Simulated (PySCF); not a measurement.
## Run report: C3H5GeN3O, NMR shielding calculation

The run: NMR shielding calculation of C3H5GeN3O, SMILES O=Cc1c[n]([GeH3])nn1. Method and program: GIAO PW91/6-311G** NMR shielding, non-relativistic, gas phase (PySCF 2.14.0).

The geometry comes from this level: GFN2-xTB. Figures and captions count atoms from 1; the log counts them from 0 in places.

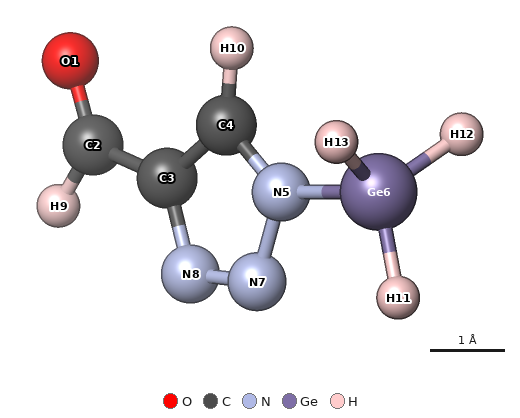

The structure (ball-and-stick view, seen at a tilt; atoms are numbered from 1 in the order of the input). Sticks mark near contacts.

Input:
```
{"job": {"kind": "nmr", "xc": "PW91", "basis": "6-311G**", "pop": false}, "charge": 0, "multiplicity": 1}
O      3.233131     1.373907     0.098522
C      2.822282     0.333898    -0.350335
C      1.423538    -0.057734    -0.394238
C      0.288922     0.618039     0.037615
N     -0.736326    -0.198579    -0.243583
Ge    -2.577326    -0.171469    -0.039981
N     -0.252915    -1.319709    -0.818882
N      1.006934    -1.242813    -0.909290
H      3.493614    -0.431815    -0.778210
H      0.166773     1.575964     0.500614
H     -2.974372    -1.456679    -0.658279
H     -2.836821    -0.072923     1.428040
H     -3.061822     1.050399    -0.750971
```

The first line tells a small driver script what to run in PySCF; the rest is the geometry in Å.

Run as:
```bash
OMP_NUM_THREADS=1 python <driver script> task.json out
```

Log:
```
coarse grid: 55856 points
cycle   1  E = -2433.6079621152  dE = -3.857e-01  |g| = 2.089e+00  |ddm| = 3.431e+00
cycle   2  E = -2429.8212849863  dE =  3.787e+00  |g| = 3.443e+00  |ddm| = 4.511e+00
cycle   3  E = -2432.1089580544  dE = -2.288e+00  |g| = 2.472e+00  |ddm| = 4.815e+00
cycle   4  E = -2433.6264350421  dE = -1.517e+00  |g| = 1.025e+00  |ddm| = 1.745e+00
cycle   5  E = -2433.6092971008  dE =  1.714e-02  |g| = 9.472e-01  |ddm| = 1.055e+00
cycle   6  E = -2433.8102095281  dE = -2.009e-01  |g| = 3.971e-01  |ddm| = 7.596e-01
cycle   7  E = -2433.8410427375  dE = -3.083e-02  |g| = 1.713e-01  |ddm| = 3.705e-01
cycle   8  E = -2433.8454171683  dE = -4.374e-03  |g| = 1.160e-01  |ddm| = 2.424e-01
cycle   9  E = -2433.8477938698  dE = -2.377e-03  |g| = 4.184e-02  |ddm| = 1.221e-01
cycle  10  E = -2433.8481184359  dE = -3.246e-04  |g| = 1.890e-02  |ddm| = 3.798e-02
cycle  11  E = -2433.8481772155  dE = -5.878e-05  |g| = 7.976e-03  |ddm| = 2.128e-02
cycle  12  E = -2433.8481901847  dE = -1.297e-05  |g| = 1.271e-03  |ddm| = 6.448e-03
cycle  13  E = -2433.8481905521  dE = -3.674e-07  |g| = 2.556e-04  |ddm| = 1.450e-03
final grid: 117712 points
cycle  14  E = -2433.8482586421  dE =  1.637e-08  |g| = 5.498e-04  |ddm| = 2.022e-03
cycle  15  E = -2433.8482582450  dE =  3.971e-07  |g| = 1.397e-03  |ddm| = 1.693e-03
cycle  16  E = -2433.8482587093  dE = -4.643e-07  |g| = 2.025e-04  |ddm| = 1.313e-03
cycle  17  E = -2433.8482587172  dE = -7.919e-09  |g| = 3.663e-05  |ddm| = 1.669e-04
cycle  18  E = -2433.8482587175  dE = -2.988e-10  |g| = 8.884e-06  |ddm| = 3.502e-05
```

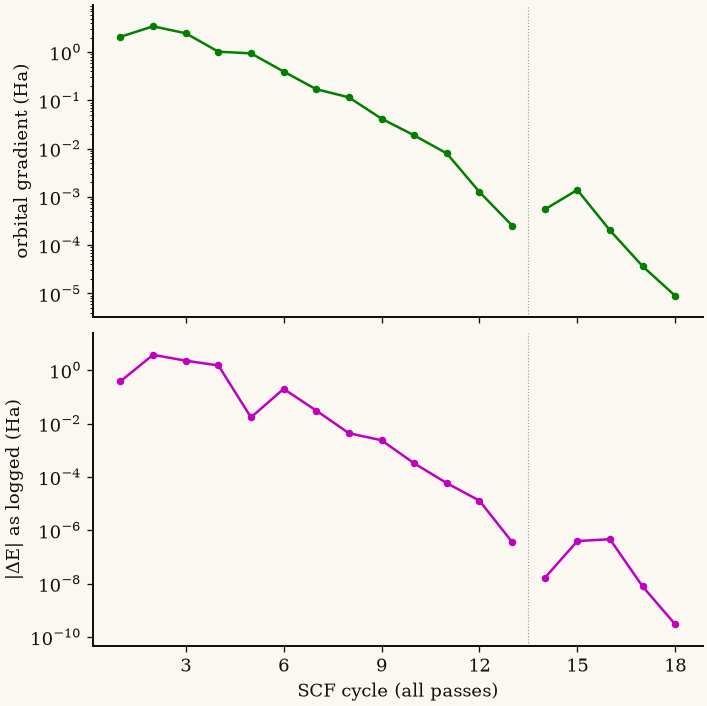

Convergence of the self-consistent field: orbital gradient and size of the energy change against the SCF cycle. The dotted line marks the change from a coarse to the final integration grid. The first 13 cycles use a coarse grid, the final grid takes over at cycle 14, and the field converges after 18 cycles in all.

```
converged SCF energy = -2433.8482587175

GIAO shielding tensors (ppm)
atom      isotropic    diamagn.    paramagn.     s11        s22        s33       span
  0 O     -324.154     400.143    -724.297   -964.490   -388.916    380.945   1345.435
  1 C        0.163     242.179    -242.016    -80.900     -7.856     89.246    170.146
  2 C       33.317     264.697    -231.380    -18.068     21.810     96.209    114.277
  3 C       55.051     255.123    -200.072    -26.670     41.574    150.248    176.918
  4 N        9.430     327.769    -318.339   -135.482     40.133    123.638    259.120
  5 Ge    1421.580    2756.155   -1334.575   1319.499   1377.662   1567.580    248.080
  6 N     -136.565     318.291    -454.856   -364.892   -122.299     77.496    442.389
  7 N     -121.631     330.503    -452.134   -381.137   -159.430    175.674    556.812
  8 H       21.140      25.616      -4.475     18.877     21.252     23.292      4.415
  9 H       23.926      33.365      -9.439     21.609     21.899     28.270      6.662
 10 H       26.045      28.917      -2.872     18.697     22.256     37.183     18.487
 11 H       26.534      29.023      -2.489     19.909     22.077     37.616     17.707
 12 H       26.519      28.822      -2.302     19.817     22.154     37.587     17.770
```

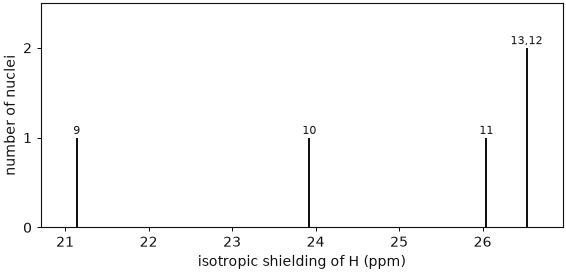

Isotropic shieldings of the hydrogen nuclei in this fixed geometry, labelled by atom number; shielding grows to the right, so chemical shift grows to the left. The least shielded is H9 (21.1 ppm), the most shielded H12 (26.5 ppm).

Key numbers:

```csv
quantity,value
outcome,converged
total energy,−2433.848259 hartree
HOMO,−5.79 eV
LUMO,−2.52 eV
dipole moment,5.00 D
"isotropic shielding, O",−324.2 ppm
"isotropic shielding, C",0.2 to 55.1 ppm
"isotropic shielding, N",−136.6 to 9.4 ppm
"isotropic shielding, Ge",1421.6 ppm
"isotropic shielding, H",21.1 to 26.5 ppm
hardware,"1 CPU thread, shared host"
wall time,35 s
peak memory,0.81 GiB
```

Settings chosen away from the usual ones: PW91/6-311G**. Spin–orbit coupling is left out, which matters for the heavy atoms.

Hardware: one thread of Arm Neoverse V2. The machine was shared with other jobs.
